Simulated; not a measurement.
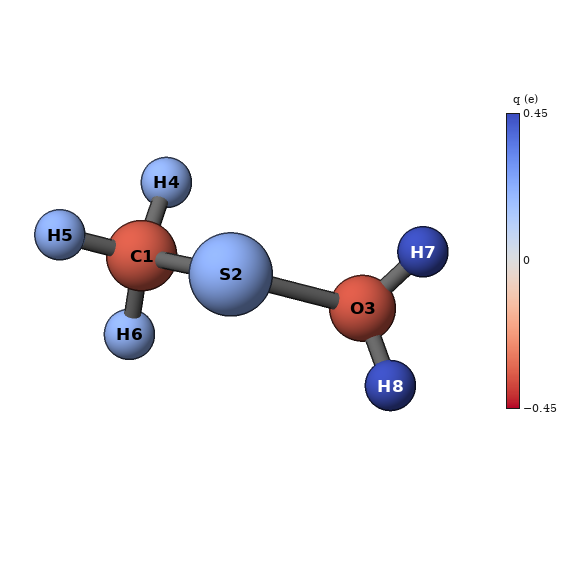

Atoms are coloured by their Mulliken charges. State: charge +1, singlet. Computed geometry: PBE0-D4/def2-TZVP optimisation. No frequency run is at hand to confirm it as a minimum. Level of theory: RKS PBE0-D4/def2-TZVP.

Q: Which atom carries the highest charge (most positive or least negative)?

A: H7, H8 (0.43 e).

Q: And the lowest?

A: O3 (−0.34 e).

List the Mulliken charges.

```csv
atom,value (e)
C1,−0.33
S2,0.21
O3,−0.34
H4,0.20
H5,0.21
H6,0.20
H7,0.43
H8,0.43
```

Mulliken values depend strongly on the basis set and can even reverse the polarity of a bond.

Timing: the PBE0-D4/def2-TZVP run behind this (8 atoms in its input) took 22 s (wall time) on 2 threads of Arm Neoverse V1. The host was shared, so the time is rough. The program was a development build.
